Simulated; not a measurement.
Molecular dynamics of SnH₇OF (part 1 of 3)

The run: molecular dynamics of SnH₇OF. Method and program: UKS PBE0-D4/def2-SVP.

It belongs to a series of runs on one base structure; here: dynamics from the highest image of the converged band. Figures and captions count atoms from 1; the log counts them from 0 in places.

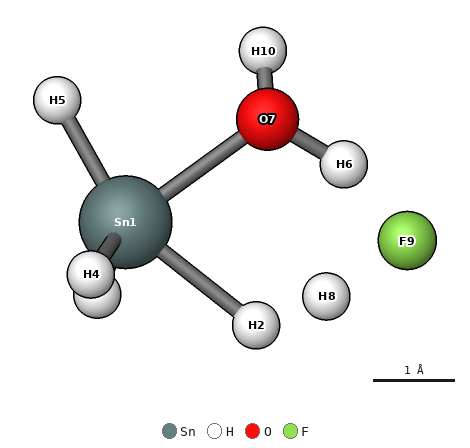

**Figure 1.** The starting structure (ball-and-stick view, seen on its broad side; atoms are numbered from 1 in the order of the input). Sticks mark near contacts.

The input:
```yaml
crystal:
  periodic: [false, false, false]
  atoms:
    - { symbol: Sn, position_ang: [-0.907982, -0.80727, -0.137754] }
    - { symbol: H, position_ang: [1.058545, -0.969677, 0.452979] }
    - { symbol: H, position_ang: [-0.389601, -1.784944, -1.447405] }
    - { symbol: H, position_ang: [-1.260289, -1.540519, 1.362744] }
    - { symbol: H, position_ang: [-2.358063, -0.027156, -0.694189] }
    - { symbol: H, position_ang: [0.91906, 1.281629, 0.166501] }
    - { symbol: O, position_ang: [-0.183293, 1.227425, 0.078303] }
    - { symbol: H, position_ang: [1.607926, -0.195511, 0.408297] }
    - { symbol: F, position_ang: [2.091223, 0.929682, 0.314893] }
    - { symbol: H, position_ang: [-0.577425, 1.886241, -0.504269] }
magnetization:
  spin_polarized: true
basis:
  gaussian: { orbitals: def2-SVP }
hamiltonian:
  xc: pbe0
  dispersion: d4
md:
  timestep: 0.5
  n_steps: 200
  ensemble: nve
  temperature: 300.0
  initial_velocities: maxwell_boltzmann
  seed: 2442
```

Hardware: 2 threads of AMD EPYC (Zen 4), 16 GiB of memory available, shared host.

Command:
```bash
dft run input.yaml --threads 2 --pin off --max-ram 3072MiB --backend cpu --events-out ev --progress --plain --runs-dir out
```

Log:
```
Engine: dft, x86_64-unknown-linux-gnu
Functional definition: PBE0
  parameter a = 0.25
  parameter kappa = 0.804
  parameter beta = 0.06672455060314922
  exchange = (1 - a)*pbe_x(kappa = kappa, mu = beta*pi^2/3) + a*exact_x
  correlation = pbe_c(beta = beta)
1033 factors; integrals over basis functions are off by at most 3.7e-4 eV
mean field evaluation 1: about -10694.9101 eV, gradient 3.4e1 eV
mean field evaluation 2: about -10689.4735 eV, gradient 5.1e1 eV
mean field evaluation 4: about -10698.7023 eV, gradient 2.3e0 eV
mean field evaluation 8: about -10698.7366 eV, gradient 5.0e-2 eV
mean field evaluation 16: about -10698.7367 eV, gradient 1.7e-5 eV
mean field -10698.73666110 eV, -393.1713204311 hartree, gradient 1.7e-5 eV, S^2 0.000000; 0 other end points of the search recorded, 0 dependent functions left out
the calculation of the forces begins
reference -10698.73669004 eV, -393.1713214949 hartree; 23, 23 occupied and 66, 66 virtual orbitals, 1033 factors
md step     0: t =     0.00 fs  T =   300.0 K  F+E_penalty+E_count = -10698.86211216 eV  E_kin = 0.310224 eV  conserved = -10698.55188816 eV  (28 SCF iters)
these checks for a lower state are left out or cut short: starts, cluster_reference, orbital_swaps, neighbouring_geometries, increment
1033 factors; integrals over basis functions are off by at most 3.5e-4 eV
mean field -10698.72663438 eV, -393.1709519562 hartree, gradient 1.2e-5 eV, S^2 0.000000; 0 other end points of the search recorded, 0 dependent functions left out
the calculation of the forces begins
reference -10698.72666332 eV, -393.1709530197 hartree; 23, 23 occupied and 66, 66 virtual orbitals, 1033 factors
md step     1: t =     0.50 fs  T =   289.8 K  F+E_penalty+E_count = -10698.85147300 eV  E_kin = 0.299696 eV  conserved = -10698.55177698 eV  (30 SCF iters)
[... from here on the SCF iterations and repeated set-up lines of each step are left out, up to the last step ...]
md step     2: t =     1.00 fs  T =   262.7 K  F+E_penalty+E_count = -10698.82284792 eV  E_kin = 0.271651 eV  conserved = -10698.55119693 eV  (30 SCF iters)
md step     3: t =     1.50 fs  T =   227.5 K  F+E_penalty+E_count = -10698.78567850 eV  E_kin = 0.235260 eV  conserved = -10698.55041886 eV  (30 SCF iters)
md step     4: t =     2.00 fs  T =   195.6 K  F+E_penalty+E_count = -10698.75217962 eV  E_kin = 0.202281 eV  conserved = -10698.54989845 eV  (30 SCF iters)
md step     5: t =     2.50 fs  T =   174.7 K  F+E_penalty+E_count = -10698.73054398 eV  E_kin = 0.180648 eV  conserved = -10698.54989556 eV  (30 SCF iters)
md step     6: t =     3.00 fs  T =   165.2 K  F+E_penalty+E_count = -10698.72109948 eV  E_kin = 0.170851 eV  conserved = -10698.55024813 eV  (30 SCF iters)
md step     7: t =     3.50 fs  T =   162.5 K  F+E_penalty+E_count = -10698.71858604 eV  E_kin = 0.168001 eV  conserved = -10698.55058534 eV  (30 SCF iters)
md step     8: t =     4.00 fs  T =   161.4 K  F+E_penalty+E_count = -10698.71762349 eV  E_kin = 0.166942 eV  conserved = -10698.55068143 eV  (30 SCF iters)
md step     9: t =     4.50 fs  T =   160.3 K  F+E_penalty+E_count = -10698.71629632 eV  E_kin = 0.165738 eV  conserved = -10698.55055825 eV  (30 SCF iters)
md step    10: t =     5.00 fs  T =   160.3 K  F+E_penalty+E_count = -10698.71610395 eV  E_kin = 0.165745 eV  conserved = -10698.55035850 eV  (30 SCF iters)
md step    11: t =     5.50 fs  T =   164.1 K  F+E_penalty+E_count = -10698.71990371 eV  E_kin = 0.169692 eV  conserved = -10698.55021215 eV  (30 SCF iters)
md step    12: t =     6.00 fs  T =   173.7 K  F+E_penalty+E_count = -10698.72983717 eV  E_kin = 0.179641 eV  conserved = -10698.55019652 eV  (30 SCF iters)
md step    13: t =     6.50 fs  T =   189.2 K  F+E_penalty+E_count = -10698.74601488 eV  E_kin = 0.195669 eV  conserved = -10698.55034582 eV  (30 SCF iters)
md step    14: t =     7.00 fs  T =   208.2 K  F+E_penalty+E_count = -10698.76596237 eV  E_kin = 0.215317 eV  conserved = -10698.55064559 eV  (30 SCF iters)
md step    15: t =     7.50 fs  T =   226.2 K  F+E_penalty+E_count = -10698.78490005 eV  E_kin = 0.233881 eV  conserved = -10698.55101895 eV  (30 SCF iters)
md step    16: t =     8.00 fs  T =   237.5 K  F+E_penalty+E_count = -10698.79696549 eV  E_kin = 0.245620 eV  conserved = -10698.55134507 eV  (31 SCF iters)
md step    17: t =     8.50 fs  T =   237.7 K  F+E_penalty+E_count = -10698.79721361 eV  E_kin = 0.245753 eV  conserved = -10698.55146042 eV  (30 SCF iters)
md step    18: t =     9.00 fs  T =   225.3 K  F+E_penalty+E_count = -10698.78422107 eV  E_kin = 0.233014 eV  conserved = -10698.55120682 eV  (28 SCF iters)
md step    19: t =     9.50 fs  T =   204.8 K  F+E_penalty+E_count = -10698.76237073 eV  E_kin = 0.211790 eV  conserved = -10698.55058102 eV  (30 SCF iters)
md step    20: t =    10.00 fs  T =   185.4 K  F+E_penalty+E_count = -10698.74159483 eV  E_kin = 0.191724 eV  conserved = -10698.54987036 eV  (30 SCF iters)
md step    21: t =    10.50 fs  T =   177.3 K  F+E_penalty+E_count = -10698.73284412 eV  E_kin = 0.183309 eV  conserved = -10698.54953504 eV  (31 SCF iters)
md step    22: t =    11.00 fs  T =   185.2 K  F+E_penalty+E_count = -10698.74127567 eV  E_kin = 0.191468 eV  conserved = -10698.54980763 eV  (30 SCF iters)
md step    23: t =    11.50 fs  T =   205.4 K  F+E_penalty+E_count = -10698.76286420 eV  E_kin = 0.212406 eV  conserved = -10698.55045843 eV  (29 SCF iters)
md step    24: t =    12.00 fs  T =   228.7 K  F+E_penalty+E_count = -10698.78759269 eV  E_kin = 0.236483 eV  conserved = -10698.55110937 eV  (31 SCF iters)
md step    25: t =    12.50 fs  T =   245.7 K  F+E_penalty+E_count = -10698.80548121 eV  E_kin = 0.254027 eV  conserved = -10698.55145390 eV  (31 SCF iters)
md step    26: t =    13.00 fs  T =   251.6 K  F+E_penalty+E_count = -10698.81151713 eV  E_kin = 0.260190 eV  conserved = -10698.55132670 eV  (31 SCF iters)
md step    27: t =    13.50 fs  T =   248.8 K  F+E_penalty+E_count = -10698.80802856 eV  E_kin = 0.257247 eV  conserved = -10698.55078125 eV  (31 SCF iters)
md step    28: t =    14.00 fs  T =   245.5 K  F+E_penalty+E_count = -10698.80386097 eV  E_kin = 0.253835 eV  conserved = -10698.55002557 eV  (31 SCF iters)
md step    29: t =    14.50 fs  T =   252.9 K  F+E_penalty+E_count = -10698.81093063 eV  E_kin = 0.261509 eV  conserved = -10698.54942169 eV  (30 SCF iters)
md step    30: t =    15.00 fs  T =   279.6 K  F+E_penalty+E_count = -10698.83851831 eV  E_kin = 0.289153 eV  conserved = -10698.54936496 eV  (31 SCF iters)
md step    31: t =    15.50 fs  T =   326.3 K  F+E_penalty+E_count = -10698.88739276 eV  E_kin = 0.337408 eV  conserved = -10698.54998521 eV  (30 SCF iters)
md step    32: t =    16.00 fs  T =   384.0 K  F+E_penalty+E_count = -10698.94803154 eV  E_kin = 0.397040 eV  conserved = -10698.55099145 eV  (31 SCF iters)
md step    33: t =    16.50 fs  T =   438.2 K  F+E_penalty+E_count = -10699.00497910 eV  E_kin = 0.453082 eV  conserved = -10698.55189670 eV  (31 SCF iters, 3 dispersion substeps)
md step    34: t =    17.00 fs  T =   475.8 K  F+E_penalty+E_count = -10699.04428787 eV  E_kin = 0.491969 eV  conserved = -10698.55231860 eV  (30 SCF iters, 3 dispersion substeps)
md step    35: t =    17.50 fs  T =   490.7 K  F+E_penalty+E_count = -10699.05957591 eV  E_kin = 0.507474 eV  conserved = -10698.55210206 eV  (30 SCF iters, 3 dispersion substeps)
md step    36: t =    18.00 fs  T =   486.6 K  F+E_penalty+E_count = -10699.05450941 eV  E_kin = 0.503169 eV  conserved = -10698.55134078 eV  (30 SCF iters, 3 dispersion substeps)
md step    37: t =    18.50 fs  T =   474.5 K  F+E_penalty+E_count = -10699.04107558 eV  E_kin = 0.490683 eV  conserved = -10698.55039216 eV  (27 SCF iters, 3 dispersion substeps)
md step    38: t =    19.00 fs  T =   468.1 K  F+E_penalty+E_count = -10699.03378067 eV  E_kin = 0.484030 eV  conserved = -10698.54975018 eV  (30 SCF iters, 3 dispersion substeps)
md step    39: t =    19.50 fs  T =   476.3 K  F+E_penalty+E_count = -10699.04229664 eV  E_kin = 0.492574 eV  conserved = -10698.54972257 eV  (30 SCF iters, 3 dispersion substeps)
md step    40: t =    20.00 fs  T =   499.9 K  F+E_penalty+E_count = -10699.06717250 eV  E_kin = 0.516968 eV  conserved = -10698.55020489 eV  (30 SCF iters, 3 dispersion substeps)
md step    41: t =    20.50 fs  T =   532.4 K  F+E_penalty+E_count = -10699.10138142 eV  E_kin = 0.550540 eV  conserved = -10698.55084120 eV  (30 SCF iters, 3 dispersion substeps)
md step    42: t =    21.00 fs  T =   564.7 K  F+E_penalty+E_count = -10699.13531785 eV  E_kin = 0.583981 eV  conserved = -10698.55133706 eV  (30 SCF iters, 3 dispersion substeps)
md step    43: t =    21.50 fs  T =   589.6 K  F+E_penalty+E_count = -10699.16126512 eV  E_kin = 0.609729 eV  conserved = -10698.55153581 eV  (30 SCF iters, 3 dispersion substeps)
md step    44: t =    22.00 fs  T =   604.4 K  F+E_penalty+E_count = -10699.17635350 eV  E_kin = 0.625025 eV  conserved = -10698.55132805 eV  (30 SCF iters, 3 dispersion substeps)
md step    45: t =    22.50 fs  T =   613.0 K  F+E_penalty+E_count = -10699.18450996 eV  E_kin = 0.633840 eV  conserved = -10698.55067018 eV  (30 SCF iters, 3 dispersion substeps)
md step    46: t =    23.00 fs  T =   625.5 K  F+E_penalty+E_count = -10699.19661337 eV  E_kin = 0.646782 eV  conserved = -10698.54983173 eV  (30 SCF iters, 3 dispersion substeps)
md step    47: t =    23.50 fs  T =   653.9 K  F+E_penalty+E_count = -10699.22570565 eV  E_kin = 0.676224 eV  conserved = -10698.54948164 eV  (30 SCF iters, 3 dispersion substeps)
md step    48: t =    24.00 fs  T =   702.8 K  F+E_penalty+E_count = -10699.27690408 eV  E_kin = 0.726781 eV  conserved = -10698.55012316 eV  (29 SCF iters, 3 dispersion substeps)
md step    49: t =    24.50 fs  T =   762.9 K  F+E_penalty+E_count = -10699.34032895 eV  E_kin = 0.788895 eV  conserved = -10698.55143406 eV  (30 SCF iters, 3 dispersion substeps)
md step    50: t =    25.00 fs  T =   815.6 K  F+E_penalty+E_count = -10699.39592927 eV  E_kin = 0.843381 eV  conserved = -10698.55254781 eV  (30 SCF iters, 3 dispersion substeps)
md step    51: t =    25.50 fs  T =   844.7 K  F+E_penalty+E_count = -10699.42634174 eV  E_kin = 0.873487 eV  conserved = -10698.55285471 eV  (30 SCF iters, 3 dispersion substeps)
md step    52: t =    26.00 fs  T =   845.4 K  F+E_penalty+E_count = -10699.42651807 eV  E_kin = 0.874232 eV  conserved = -10698.55228625 eV  (30 SCF iters, 3 dispersion substeps)
md step    53: t =    26.50 fs  T =   825.9 K  F+E_penalty+E_count = -10699.40520313 eV  E_kin = 0.854054 eV  conserved = -10698.55114926 eV  (30 SCF iters, 3 dispersion substeps)
md step    54: t =    27.00 fs  T =   802.7 K  F+E_penalty+E_count = -10699.38005369 eV  E_kin = 0.830092 eV  conserved = -10698.54996172 eV  (30 SCF iters, 3 dispersion substeps)
md step    55: t =    27.50 fs  T =   793.0 K  F+E_penalty+E_count = -10699.36927198 eV  E_kin = 0.819976 eV  conserved = -10698.54929614 eV  (30 SCF iters, 3 dispersion substeps)
md step    56: t =    28.00 fs  T =   806.0 K  F+E_penalty+E_count = -10699.38296182 eV  E_kin = 0.833464 eV  conserved = -10698.54949825 eV  (28 SCF iters, 3 dispersion substeps)
md step    57: t =    28.50 fs  T =   839.1 K  F+E_penalty+E_count = -10699.41817687 eV  E_kin = 0.867737 eV  conserved = -10698.55044018 eV  (31 SCF iters, 3 dispersion substeps)
md step    58: t =    29.00 fs  T =   879.1 K  F+E_penalty+E_count = -10699.46068415 eV  E_kin = 0.909097 eV  conserved = -10698.55158713 eV  (31 SCF iters, 3 dispersion substeps)
md step    59: t =    29.50 fs  T =   909.6 K  F+E_penalty+E_count = -10699.49288506 eV  E_kin = 0.940573 eV  conserved = -10698.55231233 eV  (30 SCF iters, 3 dispersion substeps)
md step    60: t =    30.00 fs  T =   920.2 K  F+E_penalty+E_count = -10699.50369874 eV  E_kin = 0.951520 eV  conserved = -10698.55217898 eV  (31 SCF iters, 3 dispersion substeps)
md step    61: t =    30.50 fs  T =   913.3 K  F+E_penalty+E_count = -10699.49553492 eV  E_kin = 0.944386 eV  conserved = -10698.55114851 eV  (31 SCF iters, 3 dispersion substeps)
md step    62: t =    31.00 fs  T =   903.9 K  F+E_penalty+E_count = -10699.48450335 eV  E_kin = 0.934701 eV  conserved = -10698.54980210 eV  (31 SCF iters, 3 dispersion substeps)
md step    63: t =    31.50 fs  T =   910.9 K  F+E_penalty+E_count = -10699.49109512 eV  E_kin = 0.941952 eV  conserved = -10698.54914337 eV  (31 SCF iters, 3 dispersion substeps)
md step    64: t =    32.00 fs  T =   943.4 K  F+E_penalty+E_count = -10699.52527254 eV  E_kin = 0.975592 eV  conserved = -10698.54968092 eV  (31 SCF iters, 3 dispersion substeps)
md step    65: t =    32.50 fs  T =   994.3 K  F+E_penalty+E_count = -10699.57906574 eV  E_kin = 1.028175 eV  conserved = -10698.55089042 eV  (30 SCF iters, 3 dispersion substeps)
md step    66: t =    33.00 fs  T =  1046.3 K  F+E_penalty+E_count = -10699.63391370 eV  E_kin = 1.081996 eV  conserved = -10698.55191784 eV  (30 SCF iters, 3 dispersion substeps)
md step    67: t =    33.50 fs  T =  1084.0 K  F+E_penalty+E_count = -10699.67334230 eV  E_kin = 1.120958 eV  conserved = -10698.55238397 eV  (30 SCF iters, 3 dispersion substeps)
md step    68: t =    34.00 fs  T =  1099.6 K  F+E_penalty+E_count = -10699.68943731 eV  E_kin = 1.137092 eV  conserved = -10698.55234507 eV  (30 SCF iters, 3 dispersion substeps)
md step    69: t =    34.50 fs  T =  1093.4 K  F+E_penalty+E_count = -10699.68261106 eV  E_kin = 1.130683 eV  conserved = -10698.55192779 eV  (30 SCF iters, 3 dispersion substeps)
md step    70: t =    35.00 fs  T =  1071.8 K  F+E_penalty+E_count = -10699.65955594 eV  E_kin = 1.108344 eV  conserved = -10698.55121220 eV  (30 SCF iters, 3 dispersion substeps)
md step    71: t =    35.50 fs  T =  1045.5 K  F+E_penalty+E_count = -10699.63153297 eV  E_kin = 1.081133 eV  conserved = -10698.55040023 eV  (30 SCF iters, 3 dispersion substeps)
md step    72: t =    36.00 fs  T =  1026.2 K  F+E_penalty+E_count = -10699.61106974 eV  E_kin = 1.061135 eV  conserved = -10698.54993432 eV  (30 SCF iters, 3 dispersion substeps)
md step    73: t =    36.50 fs  T =  1020.3 K  F+E_penalty+E_count = -10699.60528057 eV  E_kin = 1.055058 eV  conserved = -10698.55022270 eV  (29 SCF iters, 3 dispersion substeps)
md step    74: t =    37.00 fs  T =  1023.8 K  F+E_penalty+E_count = -10699.60986315 eV  E_kin = 1.058713 eV  conserved = -10698.55114971 eV  (30 SCF iters, 3 dispersion substeps)
md step    75: t =    37.50 fs  T =  1024.2 K  F+E_penalty+E_count = -10699.61111699 eV  E_kin = 1.059120 eV  conserved = -10698.55199727 eV  (26 SCF iters, 3 dispersion substeps)
md step    76: t =    38.00 fs  T =  1010.4 K  F+E_penalty+E_count = -10699.59684664 eV  E_kin = 1.044856 eV  conserved = -10698.55199032 eV  (30 SCF iters, 3 dispersion substeps)
md step    77: t =    38.50 fs  T =   983.1 K  F+E_penalty+E_count = -10699.56769313 eV  E_kin = 1.016654 eV  conserved = -10698.55103936 eV  (30 SCF iters, 3 dispersion substeps)
md step    78: t =    39.00 fs  T =   955.5 K  F+E_penalty+E_count = -10699.53803508 eV  E_kin = 0.988055 eV  conserved = -10698.54998013 eV  (30 SCF iters, 3 dispersion substeps)
md step    79: t =    39.50 fs  T =   941.8 K  F+E_penalty+E_count = -10699.52363259 eV  E_kin = 0.973861 eV  conserved = -10698.54977198 eV  (30 SCF iters, 3 dispersion substeps)
md step    80: t =    40.00 fs  T =   945.2 K  F+E_penalty+E_count = -10699.52782877 eV  E_kin = 0.977411 eV  conserved = -10698.55041817 eV  (30 SCF iters, 3 dispersion substeps)
md step    81: t =    40.50 fs  T =   957.4 K  F+E_penalty+E_count = -10699.54114573 eV  E_kin = 0.989994 eV  conserved = -10698.55115202 eV  (30 SCF iters, 3 dispersion substeps)
md step    82: t =    41.00 fs  T =   967.6 K  F+E_penalty+E_count = -10699.55204799 eV  E_kin = 1.000590 eV  conserved = -10698.55145797 eV  (30 SCF iters, 3 dispersion substeps)
md step    83: t =    41.50 fs  T =   970.4 K  F+E_penalty+E_count = -10699.55492244 eV  E_kin = 1.003509 eV  conserved = -10698.55141355 eV  (30 SCF iters, 3 dispersion substeps)
md step    84: t =    42.00 fs  T =   965.4 K  F+E_penalty+E_count = -10699.54964507 eV  E_kin = 0.998340 eV  conserved = -10698.55130549 eV  (30 SCF iters, 3 dispersion substeps)
md step    85: t =    42.50 fs  T =   953.7 K  F+E_penalty+E_count = -10699.53751652 eV  E_kin = 0.986249 eV  conserved = -10698.55126766 eV  (30 SCF iters, 3 dispersion substeps)
md step    86: t =    43.00 fs  T =   936.0 K  F+E_penalty+E_count = -10699.51915143 eV  E_kin = 0.967944 eV  conserved = -10698.55120792 eV  (30 SCF iters, 3 dispersion substeps)
md step    87: t =    43.50 fs  T =   913.6 K  F+E_penalty+E_count = -10699.49577990 eV  E_kin = 0.944781 eV  conserved = -10698.55099931 eV  (30 SCF iters, 3 dispersion substeps)
md step    88: t =    44.00 fs  T =   889.9 K  F+E_penalty+E_count = -10699.47096956 eV  E_kin = 0.920246 eV  conserved = -10698.55072359 eV  (30 SCF iters, 3 dispersion substeps)
```

Run time: the PBE0-D4/def2-SVP dynamics run behind this (10 atoms in its input) needed 6.6 min on 2 threads of AMD EPYC 9R14 (Zen 4). The machine was shared with other jobs. The program was a development build.
